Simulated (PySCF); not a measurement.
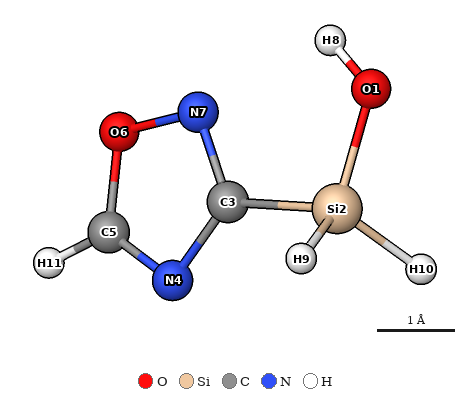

The input geometry of run A (ball-and-stick view, seen at a tilt; atoms are numbered from 1 in the order of the input).

## C2H4N2O2Si: one change and its effect

System: C2H4N2O2Si.
Method of run A: GIAO PBE0/6-31G NMR shielding, non-relativistic, gas phase (PySCF 2.14.0).

The geometry comes from this level: PBE0-D3(BJ)/def2-SVP. Text and figures count atoms from 1; the logs count them from 0 in places.

**The input, run A**
```
{"job": {"kind": "nmr", "xc": "PBE0", "basis": "6-31G", "pop": true}, "charge": 0, "multiplicity": 1}
O     -1.893754    -0.718538     1.275679
Si    -1.281983     0.245776     0.073054
C      0.579482    -0.084674     0.074887
N      1.550871     0.456141    -0.737780
C      2.620257    -0.114916    -0.293033
O      2.402842    -0.953968     0.713081
N      1.054595    -0.931104     0.952077
H     -1.219188    -1.232143     1.737900
H     -1.515542     1.690407     0.344485
H     -1.839265    -0.112114    -1.259351
H      3.649917     0.002556    -0.630740
```

The first line tells a small driver script what to run in PySCF; the rest is the geometry in Å.

Command:
```bash
OMP_NUM_THREADS=1 python <driver script> task.json out
```

Hardware: 1 CPU thread, shared host.

**Output (run A)**
```
coarse grid: 10576 points
cycle   1  E = -627.2790122539  dE =  1.484e+00  |g| = 7.798e-01  |ddm| = 3.634e+00
cycle   2  E = -627.0710756899  dE =  2.079e-01  |g| = 1.297e+00  |ddm| = 2.041e+00
cycle   3  E = -627.4101923659  dE = -3.391e-01  |g| = 6.900e-02  |ddm| = 1.352e+00
cycle   4  E = -627.4097345740  dE =  4.578e-04  |g| = 8.509e-02  |ddm| = 1.593e-01
cycle   5  E = -627.4113991264  dE = -1.665e-03  |g| = 1.368e-02  |ddm| = 8.342e-02
cycle   6  E = -627.4114334789  dE = -3.435e-05  |g| = 5.962e-03  |ddm| = 1.555e-02
cycle   7  E = -627.4114409470  dE = -7.468e-06  |g| = 8.014e-04  |ddm| = 5.779e-03
final grid: 100232 points
cycle   8  E = -627.3429483046  dE = -6.120e-06  |g| = 9.685e-03  |ddm| = 1.746e-02
cycle   9  E = -627.3429042220  dE =  4.408e-05  |g| = 1.785e-02  |ddm| = 2.110e-02
cycle  10  E = -627.3429668227  dE = -6.260e-05  |g| = 1.910e-03  |ddm| = 1.439e-02
cycle  11  E = -627.3429676368  dE = -8.141e-07  |g| = 4.924e-04  |ddm| = 2.089e-03
cycle  12  E = -627.3429676901  dE = -5.328e-08  |g| = 1.207e-04  |ddm| = 5.357e-04
cycle  13  E = -627.3429676927  dE = -2.616e-09  |g| = 6.220e-05  |ddm| = 1.703e-04
cycle  14  E = -627.3429676936  dE = -9.245e-10  |g| = 8.775e-06  |ddm| = 6.770e-05
converged SCF energy = -627.3429676936

GIAO shielding tensors (ppm)
atom      isotropic    diamagn.    paramagn.     s11        s22        s33       span
  0 O      352.523     394.814     -42.292    302.843    324.554    430.172    127.329
  1 Si     445.011     879.024    -434.013    387.871    430.993    516.169    128.298
  2 C       35.415     253.971    -218.555    -47.777     26.617    127.406    175.184
  3 N        1.421     321.331    -319.910   -187.293    -44.568    236.124    423.418
  4 C       39.475     262.184    -222.709    -35.589     36.780    117.235    152.824
  5 O      -80.725     411.732    -492.456   -203.019   -173.355    134.199    337.218
  6 N     -110.233     320.841    -431.074   -317.140   -105.064     91.506    408.647
  7 H       31.475      29.060       2.415     20.406     28.048     45.971     25.566
  8 H       26.753      28.160      -1.407     22.800     24.921     32.538      9.738
  9 H       26.754      28.161      -1.407     22.794     24.925     32.542      9.748
 10 H       23.835      28.060      -4.225     22.807     23.252     25.445      2.638
```

Run B used a changed input.

**The two runs side by side**

| quantity | run A | run B |
| --- | --- | --- |
| outcome | converged | converged |
| total energy (hartree) | −627.342968 | −619.766046 |
| HOMO (eV) | −8.58 | −4.50 |
| LUMO (eV) | −1.40 | 1.88 |
| dipole moment (D) | 2.78 | 1.27 |
| shielding of O1 (ppm) | 352.5 | 429.5 |
| shielding of Si2 (ppm) | 445.0 | 554.5 |
| shielding of C3 (ppm) | 35.4 | 101.2 |
| shielding of N4 (ppm) | 1.4 | 78.4 |
| shielding of C5 (ppm) | 39.5 | 103.8 |
| shielding of O6 (ppm) | −80.7 | 59.1 |
| shielding of N7 (ppm) | −110.2 | 7.3 |
| SCF iterations | 14 | 14 |
| basis functions | 75 | 43 |
| wall time (shared host) | 16 s | 7.9 s |

Which change of the input explains these differences?

The change (lines with − go, lines with + come):
```diff
-"basis": "6-31G"
+"basis": "STO-3G"
```

The total energy of run B is 4754.6 kcal/mol higher, which measures the change of settings and not a stability. The HOMO goes from −8.58 to −4.50 eV. The LUMO goes from −1.40 to 1.88 eV. The dipole moment goes from 2.78 to 1.27 D. Of all shieldings, the largest change is that of O6, by +139.9 ppm. The number of SCF iterations is the same. The basis functions go from 75 to 43.

**Output (run B)**
```
coarse grid: 10576 points
cycle   1  E = -619.6361039752  dE =  1.483e+00  |g| = 7.005e-01  |ddm| = 4.777e+00
cycle   2  E = -619.5365092213  dE =  9.959e-02  |g| = 9.586e-01  |ddm| = 2.290e+00
cycle   3  E = -619.8092782603  dE = -2.728e-01  |g| = 7.590e-02  |ddm| = 1.339e+00
cycle   4  E = -619.8099519288  dE = -6.737e-04  |g| = 6.120e-02  |ddm| = 1.576e-01
cycle   5  E = -619.8110076486  dE = -1.056e-03  |g| = 7.900e-03  |ddm| = 7.357e-02
cycle   6  E = -619.8110211579  dE = -1.351e-05  |g| = 4.852e-03  |ddm| = 1.556e-02
cycle   7  E = -619.8110278703  dE = -6.712e-06  |g| = 1.124e-03  |ddm| = 6.679e-03
final grid: 100232 points
cycle   8  E = -619.7660326724  dE = -2.697e-06  |g| = 6.651e-03  |ddm| = 1.841e-02
cycle   9  E = -619.7660120082  dE =  2.066e-05  |g| = 1.077e-02  |ddm| = 2.037e-02
cycle  10  E = -619.7660450818  dE = -3.307e-05  |g| = 1.269e-03  |ddm| = 1.327e-02
cycle  11  E = -619.7660455634  dE = -4.816e-07  |g| = 1.952e-04  |ddm| = 1.700e-03
cycle  12  E = -619.7660455740  dE = -1.058e-08  |g| = 7.274e-05  |ddm| = 3.370e-04
cycle  13  E = -619.7660455756  dE = -1.586e-09  |g| = 1.449e-05  |ddm| = 1.053e-04
cycle  14  E = -619.7660455756  dE = -6.332e-11  |g| = 8.220e-06  |ddm| = 3.185e-05
converged SCF energy = -619.7660455756

GIAO shielding tensors (ppm)
atom      isotropic    diamagn.    paramagn.     s11        s22        s33       span
  0 O      429.466     373.979      55.487    317.797    415.566    555.034    237.237
  1 Si     554.456     867.763    -313.306    514.413    517.595    631.361    116.948
  2 C      101.156     258.592    -157.436     25.564    103.735    174.170    148.606
  3 N       78.363     314.934    -236.571   -131.789     80.282    286.595    418.384
  4 C      103.756     260.008    -156.252     37.658    114.013    159.596    121.938
  5 O       59.135     378.296    -319.161    -66.897     17.716    226.586    293.483
  6 N        7.295     319.061    -311.766   -163.579     12.436    173.029    336.608
  7 H       34.746      29.869       4.878     24.146     31.817     48.275     24.129
  8 H       29.258      30.709      -1.451     25.150     26.696     35.928     10.778
  9 H       29.246      30.804      -1.558     25.131     26.693     35.916     10.785
 10 H       24.246      28.776      -4.530     23.830     23.955     24.953      1.122
```

Hardware for the timed runs behind this: one thread of Intel Xeon Platinum 8175M. The machines were shared with other jobs.
